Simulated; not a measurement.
**AgCl (001) on SrVO3(001): work function and capacitance**

How does AgCl (001) on SrVO3(001) act as a gate dielectric or work-function layer?

Main program and level: unnamed code; plane-wave DFT, PBEsol-D3(BJ), built-in PAW.

### Step 1. Set-up

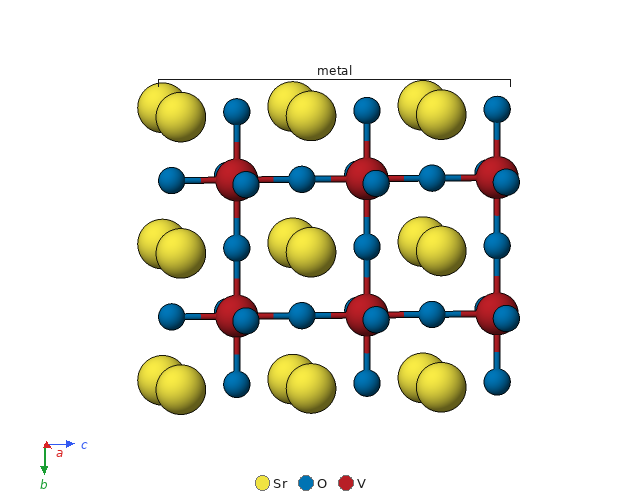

The cell as given, from the side, with the c axis across the page (strontium yellow, oxygen blue, vanadium red). 1×2×1 cells are drawn. Some periodic images of atoms are drawn too.

The cell holds 15 atoms: 3 Sr, 9 O and 3 V. Cell: a = 3.924 Å, b = 3.924 Å, c = 27.434 Å, α = 90.0°, β = 90.0°, γ = 90.0°. Vacuum lies along c.

Coordinates:

```cif
data_structure
_symmetry_space_group_name_H-M 'P 1'
_symmetry_Int_Tables_number 1
_cell_length_a 3.9244
_cell_length_b 3.9244
_cell_length_c 27.4344
_cell_angle_alpha 90.000
_cell_angle_beta 90.000
_cell_angle_gamma 90.000
_cell_volume 422.52
loop_
_atom_site_label
_atom_site_type_symbol
_atom_site_fract_x
_atom_site_fract_y
_atom_site_fract_z
_atom_site_occupancy
Sr1 Sr 0.00000 0.00000 0.32806 1
O2 O 0.50000 0.50000 0.32806 1
V3 V 0.50000 0.50000 0.39683 1
O4 O 0.00000 0.50000 0.39683 1
O5 O 0.50000 0.00000 0.39683 1
Sr6 Sr 0.00000 0.00000 0.46561 1
O7 O 0.50000 0.50000 0.46561 1
V8 V 0.50000 0.50000 0.53439 1
O9 O 0.00000 0.50000 0.53439 1
O10 O 0.50000 0.00000 0.53439 1
Sr11 Sr 0.00000 0.00000 0.60317 1
O12 O 0.50000 0.50000 0.60317 1
V13 V 0.50000 0.50000 0.67194 1
O14 O 0.00000 0.50000 0.67194 1
O15 O 0.50000 0.00000 0.67194 1
```

### Step 2. The bare metal

The metal alone, strained to the film's lattice, gives the work function from which the change is counted. The dipole correction removes the false field that a one-sided slab makes across the periodic vacuum, so each face gets a flat vacuum level of its own.

input.yaml

```yaml
crystal:
  lattice:
    - [3.92444264, 0.0, 0.0]
    - [0.0, 3.92444264, 0.0]
    - [0.0, 0.0, 27.434389972]
  atoms:
    - { symbol: Sr, position: [0.0, 0.0, 0.3280554082] }
    - { symbol: O, position: [0.5, 0.5, 0.3280554082] }
    - { symbol: V, position: [0.5, 0.5, 0.3968332449] }
    - { symbol: O, position: [0.0, 0.5, 0.3968332449] }
    - { symbol: O, position: [0.5, 0.0, 0.3968332449] }
    - { symbol: Sr, position: [0.0, 0.0, 0.4656110816] }
    - { symbol: O, position: [0.5, 0.5, 0.4656110816] }
    - { symbol: V, position: [0.5, 0.5, 0.5343889184] }
    - { symbol: O, position: [0.0, 0.5, 0.5343889184] }
    - { symbol: O, position: [0.5, 0.0, 0.5343889184] }
    - { symbol: Sr, position: [0.0, 0.0, 0.6031667551] }
    - { symbol: O, position: [0.5, 0.5, 0.6031667551] }
    - { symbol: V, position: [0.5, 0.5, 0.6719445918] }
    - { symbol: O, position: [0.0, 0.5, 0.6719445918] }
    - { symbol: O, position: [0.5, 0.0, 0.6719445918] }
kpoints:
  mp_grid: { grid: [10, 10, 1] }
hamiltonian:
  xc: pbesol
  dispersion: d3bj
scf:
  occupations: { method: fermi_dirac, width: 0.1 }
  convergence: { dr2_threshold: 1.0e-09 }
efield:
  axis: 3
  dipole_correction: true
  ramp_position: 0.97
  ramp_width: 0.06
relax:
  f_tol: 0.01
  max_steps: 90
  constraints: [{ sites: [0, 1, 2, 3, 4] }]
output:
  write_potential: true
  write_density: true
  volumetric_format: npy
```

Launch:

```bash
$ dft run input.yaml --threads 4 --pin off --max-ram 12288MiB --backend cpu --events-out ev --progress --plain --runs-dir out
```

Numbers of over 12 decimals in the logs are rounded to 6 here.

What it wrote:

```text
Engine: dft, aarch64-unknown-linux-gnu
Pseudopotentials: kind: paw
Pseudopotential: Sr, paw, valence charge 10, recommended cutoff 420 eV (normal), Sr.paw
Pseudopotential: O, paw, valence charge 6, recommended cutoff 420 eV (normal), O.paw
Pseudopotential: V, paw, valence charge 13, recommended cutoff 420 eV (normal), V.paw
Functional definition: PBEsol
  exchange = pbesol_x
  correlation = pbesol_c
Crystal: 15 atoms, lattice volume = 422.524 Å³
Basis set: ecut = 420 eV, 8331 PW (Γ), exchange–correlation on 54×54×384 points (8 copies of the dense FFT grid, shifted against one another)
Bands: 77, of which v1, the nominal top of the filled ones, is band 62 counted from 1 (61 counted from 0)
Symmetry: 8 space group operations
Space group: P4mm (ITA 99), of the structure as read, at distance tolerance 7.5e-5 Å
k-points: 21 of 100
Non-local potential: Sr, projectors of the file, l = 0: 3, l = 1: 2, l = 2: 2
Non-local potential: O, projectors of the file, l = 0: 2, l = 1: 2, l = 2: 1
Non-local potential: V, projectors of the file, l = 0: 3, l = 1: 2, l = 2: 3, l = 3: 1
PAW form: soft (Blöchl's): semilocal exchange-correlation on the pseudo side does not see the compensation charge
PAW frozen core: Sr, regenerated for the run's functional, and the local potential with it (the file was generated under x = pbe(κ = 0.804, μ = 0.219515), c = pbe(β = 0.066725))
PAW frozen core: O, regenerated for the run's functional, and the local potential with it (the file was generated under x = pbe(κ = 0.804, μ = 0.219515), c = pbe(β = 0.066725))
PAW frozen core: V, regenerated for the run's functional, and the local potential with it (the file was generated under x = pbe(κ = 0.804, μ = 0.219515), c = pbe(β = 0.066725))
PAW one-centre angular grid: Sr, 110 points (default); XC on 64 Gauss nodes
PAW one-centre angular grid: O, 110 points (default); XC on 64 Gauss nodes
PAW one-centre angular grid: V, 590 points (default); XC on 64 Gauss nodes
Initial density: superposition of atomic densities (neutral atoms: chi_scale 0, normalization atom), corrected by the library's trained network
Initial wavefunctions: pseudopotential atomic-orbital guess
Functional: x = pbesol(κ = 0.804, μ = 0.123457), c = pbesol(β = 0.046)
SCF iter   1: F=—  HF=-24199.921308 eV  |F-HF|=—  |Δ(HF+E_count)|=         —  Δρ=1.73e-2  dr2=4.62e0  ethr=1.77e-3  p=-0.210 e·Å  D=-8.99e-2 V/Å  ΔV_dip=2.47 eV  dr2_dipole=1.37e0  V_vac-E_F(+/−)=4.20/1.73 eV  ⟨swp⟩=11.0  Hψ=8757  notcnv=0
efield: sawtooth ramp at fractional position 0.9700 (set: `efield.ramp_position`, or a place that a band, a saddle search or an elastic batch's reference lends), width 0.0600; the density the first Hamiltonian is built on has a dipole p = -0.210 e·Å; the dipole correction subtracts the counter field D = -8.99e-2 V/Å, which shifts the + side's vacuum level by +2.47 eV against the − side's; the planar-averaged density in the ramp window peaks in size at 1.6e-5 e/Å³
preconditioner: auto → LDOS  [metal: Δε(μ)=0.015 eV  Ē_g=11.027 eV  σ=0.100 eV  W_gap=0.04  n_scr=70 (ndim 8)  ℏωp=17.4 eV  f_vac=0.549  D(μ)=5.93/eV (n_scr^D=12)  β→1.0]
SCF iter   2: F=—  HF=-24199.900236 eV  |F-HF|=—  |Δ(HF+E_count)|=   2.11e-2  Δρ=1.40e-2  dr2=8.38e-1  ethr=1.77e-3  p=-0.205 e·Å  D=-8.80e-2 V/Å  ΔV_dip=2.41 eV  dr2_dipole=1.13e-1  V_vac-E_F(+/−)=4.15/1.73 eV  ⟨swp⟩=2.6  Hψ=3066  notcnv=0  defer=14
SCF iter   3: F=—  HF=-24199.756335 eV  |F-HF|=—  |Δ(HF+E_count)|=   1.44e-1  Δρ=1.41e-3  dr2=1.59e-2  ethr=6.81e-4  p=-0.207 e·Å  D=-8.87e-2 V/Å  ΔV_dip=2.43 eV  dr2_dipole=3.03e-4  V_vac-E_F(+/−)=4.10/1.66 eV  ⟨swp⟩=2.3  Hψ=2783  notcnv=0  defer=14
SCF iter   4: F=—  HF=-24199.758227 eV  |F-HF|=—  |Δ(HF+E_count)|=   1.89e-3  Δρ=5.41e-4  dr2=2.51e-3  ethr=1.29e-5  p=-0.211 e·Å  D=-9.04e-2 V/Å  ΔV_dip=2.48 eV  dr2_dipole=4.23e-4  V_vac-E_F(+/−)=4.09/1.61 eV  ⟨swp⟩=2.0  Hψ=2904  notcnv=0  defer=13
SCF iter   5: F=—  HF=-24199.758563 eV  |F-HF|=—  |Δ(HF+E_count)|=   3.36e-4  Δρ=2.53e-4  dr2=7.83e-4  ethr=2.04e-6  p=-0.214 e·Å  D=-9.16e-2 V/Å  ΔV_dip=2.51 eV  dr2_dipole=2.07e-4  V_vac-E_F(+/−)=4.09/1.58 eV  ⟨swp⟩=2.0  Hψ=2465  notcnv=0  defer=13
SCF iter   6: F=—  HF=-24199.758678 eV  |F-HF|=—  |Δ(HF+E_count)|=   1.15e-4  Δρ=1.05e-4  dr2=8.09e-5  ethr=6.36e-7  p=-0.218 e·Å  D=-9.35e-2 V/Å  ΔV_dip=2.56 eV  dr2_dipole=1.73e-5  V_vac-E_F(+/−)=4.10/1.53 eV  ⟨swp⟩=2.2  Hψ=2496  notcnv=0  defer=13
SCF iter   7: F=—  HF=-24199.757904 eV  |F-HF|=—  |Δ(HF+E_count)|=   7.74e-4  Δρ=5.33e-5  dr2=2.07e-5  ethr=6.58e-8  p=-0.220 e·Å  D=-9.41e-2 V/Å  ΔV_dip=2.58 eV  dr2_dipole=1.19e-5  V_vac-E_F(+/−)=4.10/1.52 eV  ⟨swp⟩=2.0  Hψ=2552  notcnv=0  defer=13
SCF iter   8: F=—  HF=-24199.757942 eV  |F-HF|=—  |Δ(HF+E_count)|=   3.80e-5  Δρ=2.40e-5  dr2=7.05e-6  ethr=1.69e-8  p=-0.220 e·Å  D=-9.44e-2 V/Å  ΔV_dip=2.59 eV  dr2_dipole=5.14e-6  V_vac-E_F(+/−)=4.10/1.51 eV  ⟨swp⟩=2.4  Hψ=2712  notcnv=0  defer=13
SCF iter   9: F=—  HF=-24199.758554 eV  |F-HF|=—  |Δ(HF+E_count)|=   6.12e-4  Δρ=1.14e-5  dr2=9.45e-7  ethr=5.73e-9  p=-0.221 e·Å  D=-9.48e-2 V/Å  ΔV_dip=2.60 eV  dr2_dipole=1.07e-7  V_vac-E_F(+/−)=4.10/1.50 eV  ⟨swp⟩=2.4  Hψ=2338  notcnv=0  defer=13
SCF iter  10: F=—  HF=-24199.758554 eV  |F-HF|=—  |Δ(HF+E_count)|=   5.95e-7  Δρ=4.45e-6  dr2=8.22e-8  ethr=7.68e-10  p=-0.222 e·Å  D=-9.50e-2 V/Å  ΔV_dip=2.61 eV  dr2_dipole=4.57e-10  V_vac-E_F(+/−)=4.10/1.49 eV  ⟨swp⟩=2.6  Hψ=2552  notcnv=0  defer=13
SCF iter  11: F=—  HF=-24199.758555 eV  |F-HF|=—  |Δ(HF+E_count)|=   7.56e-7  Δρ=2.31e-6  dr2=3.35e-8  ethr=6.69e-11  p=-0.222 e·Å  D=-9.50e-2 V/Å  ΔV_dip=2.61 eV  dr2_dipole=3.69e-10  V_vac-E_F(+/−)=4.10/1.49 eV  ⟨swp⟩=2.9  Hψ=2754  notcnv=0  defer=13
SCF iter  12: F=—  HF=-24199.758555 eV  |F-HF|=—  |Δ(HF+E_count)|=   1.46e-7  Δρ=6.39e-7  dr2=5.32e-9  ethr=2.72e-11  p=-0.222 e·Å  D=-9.50e-2 V/Å  ΔV_dip=2.61 eV  dr2_dipole=1.49e-9  V_vac-E_F(+/−)=4.10/1.49 eV  ⟨swp⟩=2.8  Hψ=2318  notcnv=0  defer=13
SCF iter  13: F=-24199.758555 eV  HF=-24199.758555 eV  |F-HF|=1.95e-9  |Δ(HF+E_count)|=   6.61e-9  Δρ=2.20e-7  dr2=6.90e-10  ethr=1.00e-12  p=-0.222 e·Å  D=-9.50e-2 V/Å  ΔV_dip=2.61 eV  dr2_dipole=1.44e-10  V_vac-E_F(+/−)=4.10/1.49 eV  ⟨swp⟩=9.4  Hψ=10740  notcnv=0
[...]
SCF iter   2: F=—  HF=-24200.033528 eV  |F-HF|=—  |Δ(HF+E_count)|=   5.07e-6  Δρ=7.61e-5  dr2=7.13e-5  ethr=1.57e-7  p=-0.247 e·Å  D=-1.06e-1 V/Å  ΔV_dip=2.90 eV  dr2_dipole=1.89e-6  V_vac-E_F(+/−)=4.33/1.44 eV  ⟨swp⟩=2.0  Hψ=2501  notcnv=0  defer=13
SCF iter   3: F=—  HF=-24200.032938 eV  |F-HF|=—  |Δ(HF+E_count)|=   5.90e-4  Δρ=2.55e-5  dr2=3.95e-6  ethr=5.80e-8  p=-0.247 e·Å  D=-1.06e-1 V/Å  ΔV_dip=2.90 eV  dr2_dipole=2.44e-8  V_vac-E_F(+/−)=4.34/1.44 eV  ⟨swp⟩=2.0  Hψ=2258  notcnv=0  defer=13
SCF iter   4: F=—  HF=-24200.033539 eV  |F-HF|=—  |Δ(HF+E_count)|=   6.01e-4  Δρ=6.49e-6  dr2=1.84e-7  ethr=3.21e-9  p=-0.247 e·Å  D=-1.06e-1 V/Å  ΔV_dip=2.90 eV  dr2_dipole=1.15e-9  V_vac-E_F(+/−)=4.34/1.44 eV  ⟨swp⟩=2.3  Hψ=2656  notcnv=0  defer=13
SCF iter   5: F=—  HF=-24200.033539 eV  |F-HF|=—  |Δ(HF+E_count)|=   1.49e-7  Δρ=2.57e-6  dr2=4.05e-8  ethr=1.50e-10  p=-0.247 e·Å  D=-1.06e-1 V/Å  ΔV_dip=2.90 eV  dr2_dipole=1.46e-8  V_vac-E_F(+/−)=4.34/1.44 eV  ⟨swp⟩=2.2  Hψ=2535  notcnv=0  defer=13
SCF iter   6: F=—  HF=-24200.033539 eV  |F-HF|=—  |Δ(HF+E_count)|=   3.84e-8  Δρ=1.19e-6  dr2=1.54e-8  ethr=3.29e-11  p=-0.247 e·Å  D=-1.06e-1 V/Å  ΔV_dip=2.90 eV  dr2_dipole=9.41e-9  V_vac-E_F(+/−)=4.34/1.44 eV  ⟨swp⟩=2.1  Hψ=2361  notcnv=0  defer=13
SCF iter   7: F=—  HF=-24200.033539 eV  |F-HF|=—  |Δ(HF+E_count)|=   6.49e-9  Δρ=5.29e-7  dr2=7.41e-9  ethr=1.25e-11  p=-0.247 e·Å  D=-1.06e-1 V/Å  ΔV_dip=2.90 eV  dr2_dipole=4.61e-9  V_vac-E_F(+/−)=4.34/1.44 eV  ⟨swp⟩=2.0  Hψ=2291  notcnv=0  defer=13
SCF iter   8: F=—  HF=-24200.033539 eV  |F-HF|=—  |Δ(HF+E_count)|=  1.20e-10  Δρ=4.68e-7  dr2=1.86e-9  ethr=6.02e-12  p=-0.247 e·Å  D=-1.06e-1 V/Å  ΔV_dip=2.90 eV  dr2_dipole=4.72e-10  V_vac-E_F(+/−)=4.34/1.44 eV  ⟨swp⟩=2.4  Hψ=2291  notcnv=0  defer=13
SCF iter   9: F=-24200.033539 eV  HF=-24200.033539 eV  |F-HF|=2.47e-10  |Δ(HF+E_count)|=  5.82e-11  Δρ=1.35e-7  dr2=1.02e-10  ethr=1.00e-12  p=-0.247 e·Å  D=-1.06e-1 V/Å  ΔV_dip=2.90 eV  dr2_dipole=3.26e-11  V_vac-E_F(+/−)=4.34/1.44 eV  ⟨swp⟩=9.0  Hψ=10324  notcnv=0
WARN: efield: at this solve's end the planar-averaged density reaches 1.12e-5 e/Å³ inside the ramp window [0.9335, 0.0665] (bound 1e-5 e/Å³), and -2.04e-6 e/Å³ on another of its planes; the window's nearer edge stands 7.18 Å from this solve's nearest atom along the axis. Its work functions, free energy, forces, stress, dipole, levels and responses can be off, and this figure does not tell by how much. A short vacuum, a low `basis.ecutwfc` or `basis.ecutrho_ratio` and negative occupations (`scf.occupations.method`) can put density there. See the manual's quickstart, § The vacuum guard
SCF 6 converged in 9 iterations: F = -24200.033539 eV  dr2 = 1.02e-10
relax step   6: F+E_penalty+E_count = -24200.03353909 eV  Δ(F+E_penalty+E_count) = -1.463e-5 eV  max|allowed force component| = 9.292e-3 eV/Å  Δτ_max = 0.0016 Å  (9 SCF iters, accepted)
NSCF: frozen V_eff on 21 k-points
the band table was solved once a step of the walk had ended and its energy, with any forces and stress, was formed, with the checks that follow a solve (7862 applications of the Hamiltonian). They found nothing against the state; the energy, forces and stress were not computed again (output.eigenvalues in the input reference)
WARN: The output density's exchange-correlation potential varies sharply where the density is thin. Do not read a vacuum level from v_tot or v_xc, or from such a field of the output density. On a cell that repeats whose density bears no net charge and no dipole along the vacuum's axis use v_es (v_loc + v_h of the components); under efield.dipole_correction with no amplitude use v_es + v_field, which holds any externa [...]
SCF converged after 9 iterations
Free energy (F): -24200.033539 eV
Harris-Foulkes:  -24200.033539 eV  (|F-HF|=2.47e-10)
Internal energy: -24199.860561 eV  (E = F + TS)
E sigma→0 (E₀):  -24199.947050 eV
Entropy (-TS):   -0.172978 eV (-11.532 meV/atom)
Fermi energy:    3.284523 eV
Dipole field:    D = -0.105769 V/Å  (p = -0.246972 e·Å, saw-weighted, corrected)
Work function:   Φ+ = 4.3391 eV   Φ− = 1.4371 eV
Levels:          The Fermi level and band energies are counted from a zero that moves with the ramp; work functions are not
Vacuum region:   at the solve's end the planar-averaged density reaches 1.12e-5 e/Å³ inside the ramp window [0.9335, 0.0665] (bound 1e-5 e/Å³), and -2.04e-6 e/Å³ on another of its planes
--- Per-component energies (eV) ---
  E_band       = -1788.783352
  E_kinetic    = 3308.806007
  E_local      = -153857.061945  (includes V_loc(G=0)·N_el)
  E_nonlocal   = 897.463525
  E_hartree    = 75351.452771
  E_xc         = -1560.995776
  E_vxc        = -1823.175893  (∫ρ·V_xc dr)
  E_paw        = -12551.921549  (= ΣΔE_a)
  E_vpaw       = -1019.697557  (= ΣTr[D̂ρ^β])
  E_aug_tail   = 0.022609  (compensation charges beyond the density's cutoff)
  E_efield     = 0.013061  (sawtooth field / dipole correction)
  E_vefield    = 1.950772  (∫n·V_field dr)
  E_ewald      = 64213.993002
  E_disp       = -2.801935  (pairwise vdW)
  E_core_change = 1.169671  (= ΣΔE_core)
  E_smearing   = -0.172978  (= −TS)
  E_closure    = -0.000000  (closes the sum)
  Σ components = -24200.033539   (vs F -24200.033539, Δ=0.00e0)
--- Forces (eV/Å), atoms counted from 1 ---
  atom   1  Sr     0.00000000    -0.00000000     1.65960482
  atom   2  O     -0.00000000    -0.00000000    -0.71517292
  atom   3  V     -0.00000000    -0.00000000    -0.46450284
  atom   4  O     -0.00000000     0.00000000    -0.23810865
  atom   5  O     -0.00000000     0.00000000    -0.23810865
  atom   6  Sr     0.00000000    -0.00000000     0.00185657
  atom   7  O     -0.00000000     0.00000000    -0.00721263
  atom   8  V      0.00000000    -0.00000000     0.00010366
  atom   9  O      0.00000000     0.00000000    -0.00207437
  atom  10  O     -0.00000000     0.00000000    -0.00207437
  atom  11  Sr    -0.00000000     0.00000000    -0.00359572
  atom  12  O      0.00000000     0.00000000     0.00736528
  atom  13  V     -0.00000000     0.00000000    -0.00929202
  atom  14  O      0.00000000    -0.00000000     0.00563755
  atom  15  O     -0.00000000     0.00000000     0.00563755
  max |Σ_I F_I| component: 6.32e-5 eV/Å
--- Band table (eV; the first three rows and the last of 21) ---
  k-point 0: bands = [... 58 lower, 1.0664, 1.0664, 2.2848, 2.4610, 2.5755, 2.6342, 2.6342, 3.3757, ... 11 higher]
  k-point 1: bands = [... 58 lower, 0.8550, 0.8847, 2.5166, 2.6310, 2.7029, 2.7664, 2.8240, 3.4231, ... 11 higher]
  k-point 2: bands = [... 58 lower, 0.5696, 0.6427, 2.6455, 3.0152, 3.1393, 3.1882, 3.3214, 3.5378, ... 11 higher]
  k-point 20: bands = [... 58 lower, 1.2054, 1.7878, 4.1483, 4.1483, 4.3867, 4.3867, 4.4113, 4.6361, ... 11 higher]
--- Relaxed structure (6 steps of the walk, 6 accepted, 0 SCFs on fresh bases) ---
  F+E_penalty+E_count = -24200.03353909 eV   max|allowed force component| = 9.292e-3 eV/Å
  atoms:
    - { symbol: Sr, position: [0.0, 0.0, 0.3280554082] }
    - { symbol: O, position: [0.500000, 0.500000, 0.3280554082] }
    - { symbol: V, position: [0.500000, 0.500000, 0.3968332449] }
    - { symbol: O, position: [0.0, 0.500000, 0.3968332449] }
    - { symbol: O, position: [0.500000, 0.0, 0.3968332449] }
    - { symbol: Sr, position: [0, 0, 0.465639] }
    - { symbol: O, position: [0.500000, 0.500000, 0.463872] }
    - { symbol: V, position: [0.500000, 0.500000, 0.531641] }
    - { symbol: O, position: [-3.3171511313538903e-18, 0.500000, 0.531947] }
    - { symbol: O, position: [0.500000, 0, 0.531947] }
    - { symbol: Sr, position: [4.1929705557878758e-19, 0, 0.603475] }
    - { symbol: O, position: [0.500000, 0.500000, 0.599791] }
    - { symbol: V, position: [0.500000, 0.500000, 0.663418] }
    - { symbol: O, position: [-7.01931982535317e-18, 0.500000, 0.666777] }
    - { symbol: O, position: [0.500000, 0, 0.666777] }
```

Wall time 1.9 min (4 threads of Arm Neoverse V2, shared host); peak memory 1.3 GiB; 7.6 min of CPU time.

This run has no spin polarisation although its electron count is odd.

Step by step:

```csv
step,energy less that of the first step (eV),largest force component (eV/Å)
1,0.0000,3.0919
2,-0.1800,1.4367
3,-0.2688,0.3586
4,-0.2747,0.0771
5,-0.2750,0.0157
6,-0.2750,0.0093
```

The run keeps the 8 symmetry operations that it works with, so distortions that break them were not tested.

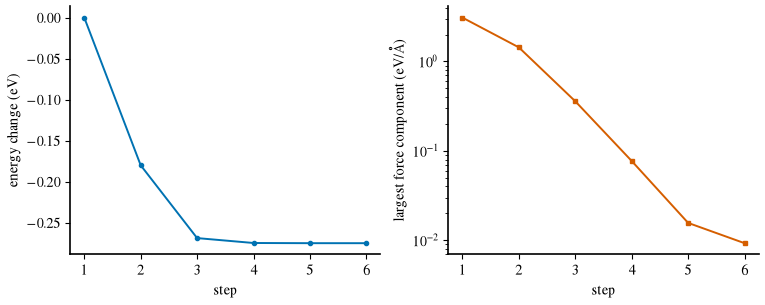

Energy and largest force along the relaxation.

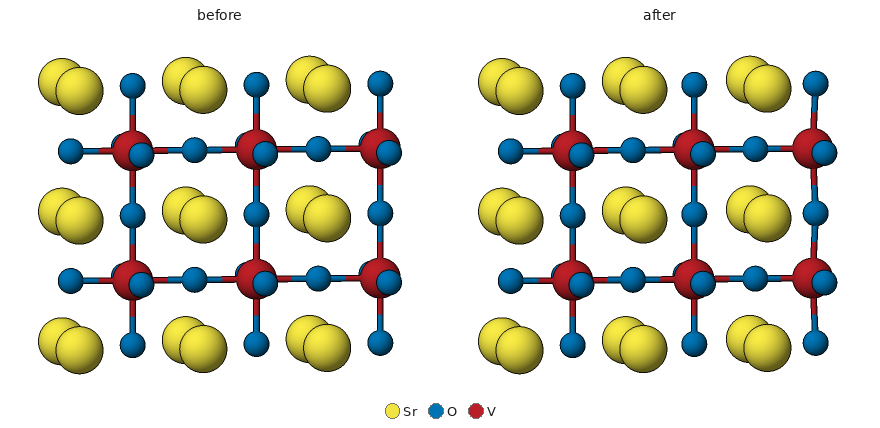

The structure before and after the relaxation, drawn at the same scale.

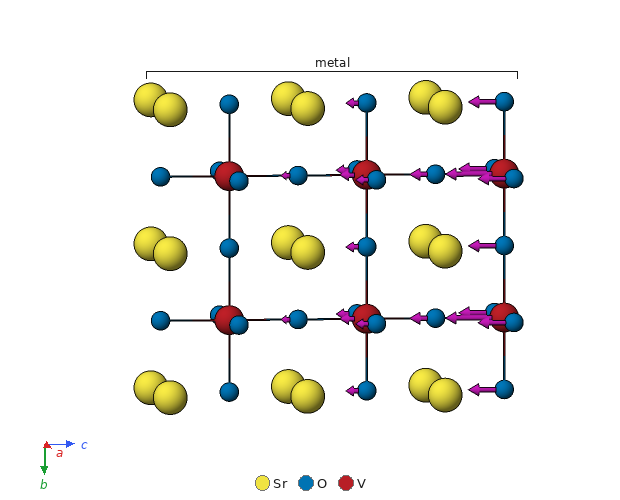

Displacements in the relaxation, exaggerated; the longest in the cell stands for 0.23 Å. 1×2×1 cells are drawn. Some periodic images of atoms are drawn too.

The atoms that moved most (Å):

```csv
atom,dx,dy,dz,length
V13,0.000,0.000,-0.234,0.234
O14,0.000,0.000,-0.142,0.142
O15,0.000,0.000,-0.142,0.142
O12,0.000,0.000,-0.093,0.093
V8,0.000,0.000,-0.075,0.075
O9,0.000,0.000,-0.067,0.067
O10,0.000,0.000,-0.067,0.067
O7,0.000,0.000,-0.048,0.048
```

This step gave:

```yaml
energy_at_zero_smearing: -24199.9470 eV
work_function_upper_face: 4.339 eV
work_function_lower_face: 1.437 eV
dipole_along_the_normal: -0.2470 e·Å
step_between_the_vacuum_levels: 2.902 eV
```

Running mean over 3.774 and then 2.775 Å of the planar mean; the ramp of the sawtooth is left out. Electron's electrostatic potential energy less the Fermi level against z:

```csv
z (Å),electron's electrostatic potential energy less the Fermi level (eV)
4,1.39
6,0.520
8,-3.96
10,-7.65
12,-8.19
14,-8.09
16,-8.13
18,-5.36
20,1.24
22,4.26
24,4.33
```

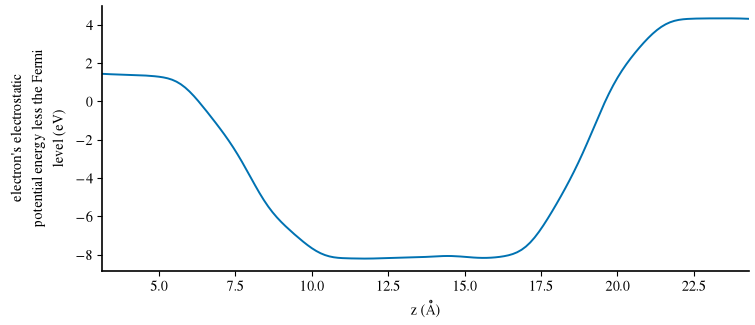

Electron's electrostatic potential energy less the Fermi level against z.

The relaxation took 6 steps and lowered the energy by 0.27 eV; the largest force on the free atoms ends at 0.0093 eV/Å.

The work function of the upper face is 4.34 eV.

(Part 1 of 5 ends here.)

[Logs are printed without paths, hosts, clocks, repeated set-up lines and the standing remarks that a program may print on its own settings, such as how far it seeks lower states.]

[Hosts, paths, dates, database ids (printed as entryN), source tags and the programs' standing remarks are cut or masked in the printed files.]

[Maps of the electrostatic potential energy from the program leave out the sawtooth potential of an applied field or a dipole correction, so their vacuum need not be flat; planar profiles and work functions include it.]
